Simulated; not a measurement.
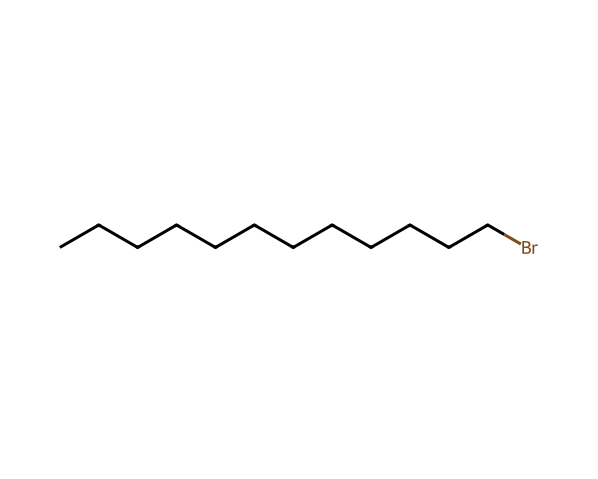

Simulated data, not a measurement (program: the program).

2D structure.

### Transcribe the drawing into SMILES.

CCCCCCCCCCCCBr

### What is the molecular formula?

C12H25Br.

### An optimisation with PBE0-D4/def2-TZVP gave a structure of which point group?

C1. Other conformers may differ.

The PBE0-D4/def2-TZVP relaxation behind this (38 atoms in its input) needed 31 s of wall time on one NVIDIA H100 GPU, with 11 threads of AMD EPYC 7R13. The host was shared, so the time is rough. The program was a development build.
